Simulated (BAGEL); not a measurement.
**UHF/6-31G(d) (density fitting with qzvpp-jkfit, spherical functions) run of CH6GaSi (SMILES [CH3][Ga][SiH3])**

Aim: the energy change on altering one bond length of CH6GaSi at UHF/6-31G* (density fitting with qzvpp-jkfit, spherical functions), from 2 runs. 

The results are computed with BAGEL 1.2.2.

5 further runs of the same task are left out: 3 that didn't finish, 2 set aside as unsound or not needed.

### Step 1. Starting point

The species is CH6GaSi (9 atoms), meant as a doublet with charge 0. SMILES: `[CH3][Ga][SiH3]`. Geometry: relaxed at PBE0-D4/def2-TZVP.

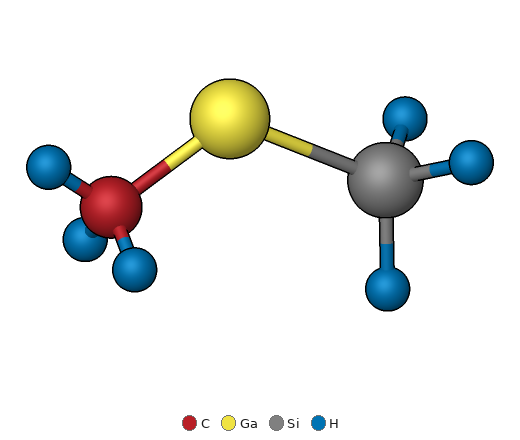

Viewed from a chosen angle; carbon red, gallium yellow, silicon grey, hydrogen blue.

### Step 2. A single-point energy at UHF/6-31G(d) (density fitting with qzvpp-jkfit, spherical functions)

hf.json reads:

```json
{ "bagel": [

{
  "title": "molecule",
  "basis": "6-31gs.json",
  "df_basis": "qzvpp-jkfit",
  "angstrom": true,
  "geometry": [
    { "atom": "C", "xyz": [      -0.932500,       1.329700,      -1.144900 ] },
    { "atom": "Ga", "xyz": [       0.722200,       0.829100,      -0.157900 ] },
    { "atom": "Si", "xyz": [       0.944900,      -1.267800,       1.096800 ] },
    { "atom": "H", "xyz": [      -1.150000,       0.556100,      -1.887900 ] },
    { "atom": "H", "xyz": [      -0.852800,       2.293700,      -1.646200 ] },
    { "atom": "H", "xyz": [      -1.769800,       1.360000,      -0.440700 ] },
    { "atom": "H", "xyz": [       2.116100,      -2.019800,       0.562300 ] },
    { "atom": "H", "xyz": [      -0.230700,      -2.189400,       1.080800 ] },
    { "atom": "H", "xyz": [       1.241100,      -0.937900,       2.520500 ] }
  ]
},

{
  "title": "uhf",
  "nopen": 1
},

{
  "title": "print",
  "file": "orbitals.molden",
  "orbitals": true
}

]}
```

The basis set 6-31G* is read from a file made from the Basis Set Exchange's data (not shown).

Launch:

```console
$ BAGEL_NUM_THREADS=1 BAGEL hf.json > hf.out
```

What it wrote:

```text
* using 1 threads per process

  ===============================================================
  ===============================================================

  *** Geometry ***

  { "atom" : "C", "xyz" : [     -1.762170,      2.512769,     -2.163547 ] },
  { "atom" : "Ga", "xyz" : [      1.364760,      1.566772,     -0.298388 ] },
  { "atom" : "Si", "xyz" : [      1.785602,     -2.395795,      2.072652 ] },
  { "atom" : "H", "xyz" : [     -2.173185,      1.050877,     -3.567614 ] },
  { "atom" : "H", "xyz" : [     -1.611558,      4.334465,     -3.110867 ] },
  { "atom" : "H", "xyz" : [     -3.344437,      2.570028,     -0.832802 ] },
  { "atom" : "H", "xyz" : [      3.998849,     -3.816869,      1.062593 ] },
  { "atom" : "H", "xyz" : [     -0.435960,     -4.137366,      2.042416 ] },
  { "atom" : "H", "xyz" : [      2.345339,     -1.772374,      4.763055 ] },

  Number of auxiliary basis functions:      577

  Since a DF basis is specified, we compute 2- and 3-index integrals:
    o Being stored without compression. Storage requirement is 0.027 GB

  Number of basis functions:       76
  Number of electrons      :       57

    * METHOD: MOLECULE                             0.51

  *** Open-shell HF ***

  === Nuclear Repulsion ===
   221.7518236190

      * DIIS with orbital gradients will be used.

  === UHF iteration (6-31gs.json) ===
      0      -2253.08628284          0.02473984           0.23
      1      -2253.17865384          0.01261326           0.21
      2      -2253.19764147          0.00704316           0.21
      3      -2253.20348600          0.00133598           0.21
      4      -2253.20450642          0.00066455           0.21
      5      -2253.20473638          0.00021247           0.20
      6      -2253.20482484          0.00006836           0.21
      7      -2253.20484107          0.00002707           0.21
      8      -2253.20484472          0.00001076           0.23
      9      -2253.20484525          0.00000344           0.23
     10      -2253.20484528          0.00000163           0.23
     11      -2253.20484529          0.00000087           0.22
     12      -2253.20484530          0.00000042           0.19
     13      -2253.20484530          0.00000019           0.20
     14      -2253.20484530          0.00000009           0.24
     15      -2253.20484530          0.00000005           0.24
     16      -2253.20484530          0.00000003           0.24
     17      -2253.20484530          0.00000002           0.24
     18      -2253.20484530          0.00000001           0.25
    * SCF iteration converged.

    * S^2 (UHF) is 0.7572

    * Permanent dipole moment:
           (    0.243300,    -0.254222,     0.246995) a.u.

    * METHOD: UHF                                  4.56

    * METHOD: PRINT                                0.02

  ===============================================================
```

Wall time 5.4 s (1 thread of Intel Xeon Platinum 8375C at 2.90GHz (Ice Lake), shared host); peak memory 0.14 GiB.

### Step 3. The distorted shape, same level

input.json reads:

```json
{ "bagel": [

{
  "title": "molecule",
  "basis": "6-31gs.json",
  "df_basis": "qzvpp-jkfit",
  "angstrom": true,
  "geometry": [
    { "atom": "C", "xyz": [      -0.806868,       1.325154,      -1.250561 ] },
    { "atom": "Ga", "xyz": [       0.847832,       0.824554,      -0.263561 ] },
    { "atom": "Si", "xyz": [       1.070532,      -1.272346,       0.991139 ] },
    { "atom": "H", "xyz": [      -1.024368,       0.551554,      -1.993561 ] },
    { "atom": "H", "xyz": [      -0.727168,       2.289154,      -1.751861 ] },
    { "atom": "H", "xyz": [      -1.769800,       1.360000,      -0.440700 ] },
    { "atom": "H", "xyz": [       2.241732,      -2.024346,       0.456639 ] },
    { "atom": "H", "xyz": [      -0.105068,      -2.193946,       0.975139 ] },
    { "atom": "H", "xyz": [       1.366732,      -0.942446,       2.414839 ] }
  ]
},

{ "title": "uhf", "nopen": 1 },

{ "title": "print", "file": "orbitals.molden", "orbitals": true }

]}
```

The basis set 6-31G* is read from a file made from the Basis Set Exchange's data (not shown).

Launch:

```console
$ BAGEL_NUM_THREADS=1 BAGEL input.json > input.out
```

What it wrote:

```text
* using 1 threads per process

  ===============================================================
  ===============================================================

  *** Geometry ***

  { "atom" : "C", "xyz" : [     -1.524760,      2.504178,     -2.363218 ] },
  { "atom" : "Ga", "xyz" : [      1.602170,      1.558181,     -0.498058 ] },
  { "atom" : "Si", "xyz" : [      2.023012,     -2.404385,      1.872981 ] },
  { "atom" : "H", "xyz" : [     -1.935775,      1.042286,     -3.767284 ] },
  { "atom" : "H", "xyz" : [     -1.374148,      4.325874,     -3.310537 ] },
  { "atom" : "H", "xyz" : [     -3.344437,      2.570028,     -0.832802 ] },
  { "atom" : "H", "xyz" : [      4.236260,     -3.825460,      0.862923 ] },
  { "atom" : "H", "xyz" : [     -0.198550,     -4.145957,      1.842746 ] },
  { "atom" : "H", "xyz" : [      2.582749,     -1.780965,      4.563384 ] },

  Number of auxiliary basis functions:      577

  Since a DF basis is specified, we compute 2- and 3-index integrals:
    o Being stored without compression. Storage requirement is 0.027 GB

  Number of basis functions:       76
  Number of electrons      :       57

    * METHOD: MOLECULE                             0.50

  *** Open-shell HF ***

  === Nuclear Repulsion ===
   221.0339598357

      * DIIS with orbital gradients will be used.

  === UHF iteration (6-31gs.json) ===
      0      -2253.07808203          0.02393667           0.23
      1      -2253.16559380          0.01223643           0.21
      2      -2253.18368537          0.00707187           0.21
      3      -2253.18949531          0.00129510           0.22
      4      -2253.19052990          0.00063126           0.21
      5      -2253.19072917          0.00020793           0.21
      6      -2253.19081181          0.00006649           0.20
      7      -2253.19082702          0.00002645           0.20
      8      -2253.19083050          0.00001100           0.20
      9      -2253.19083105          0.00000404           0.21
     10      -2253.19083108          0.00000219           0.21
     11      -2253.19083110          0.00000130           0.22
     12      -2253.19083111          0.00000076           0.22
     13      -2253.19083111          0.00000046           0.21
     14      -2253.19083111          0.00000030           0.18
     15      -2253.19083111          0.00000020           0.19
     16      -2253.19083111          0.00000011           0.21
     17      -2253.19083111          0.00000005           0.21
     18      -2253.19083111          0.00000002           0.21
     19      -2253.19083111          0.00000001           0.20
     20      -2253.19083111          0.00000001           0.20
    * SCF iteration converged.

    * S^2 (UHF) is 0.7573

    * Permanent dipole moment:
           (    0.186359,    -0.239055,     0.271597) a.u.

    * METHOD: UHF                                  4.68

    * METHOD: PRINT                                0.01

  ===============================================================
```

Run time: 5.4 s. Hardware: 1 thread of Intel Xeon Platinum 8375C at 2.90GHz (Ice Lake), shared host; peak memory 0.14 GiB.

### Step 4. Summary of results

At UHF/6-31G* (density fitting with qzvpp-jkfit, spherical functions):

| quantity | value |
| --- | --- |
| first shape: total energy | -2253.20485 Eh |
| first shape: dipole moment | 1.09 D |
| first shape: ⟨S²⟩ | 0.757 |
| distorted shape: total energy | -2253.19083 Eh |
| distorted shape: dipole moment | 1.03 D |
| distorted shape: ⟨S²⟩ | 0.757 |
| energy change with the C1–H6 bond stretched from 1.094 to 1.259 Å | 0.381 eV |

In words: With the C1–H6 bond stretched from 1.094 to 1.259 Å the energy rises by 0.38 eV (8.8 kcal/mol). The first shape isn't relaxed at this level, so the change isn't measured from a minimum.
